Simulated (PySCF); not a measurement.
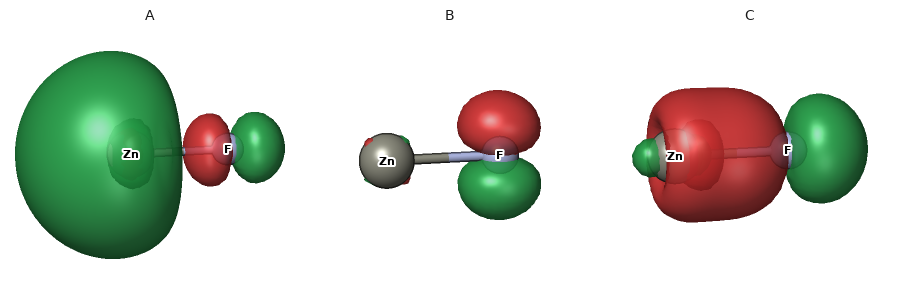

Figure 1: ZnF (doublet). Three frontier β-spin orbitals, each drawn at the value that holds 80 % of its norm (green and red are the two phases), in no order; of a degenerate pair one member is drawn.

All numbers below come from PBE0/x2c-SVPall, spin-free X2C-1e, Gaussian nucleus, at a bond length of 1.789 Å (PySCF 2.14.0).

Question: Name the orbitals and rank them from lowest to highest energy.

Answer: Orbital C: σ, occupied in this spin, −10.01 eV; shared between the atoms (Zn 30 %, F 70 %).
Orbital B: π, occupied in this spin, −9.31 eV; mainly on F (90 %).
Orbital A: σ, empty in this spin, −3.48 eV; mainly on Zn (90 %).
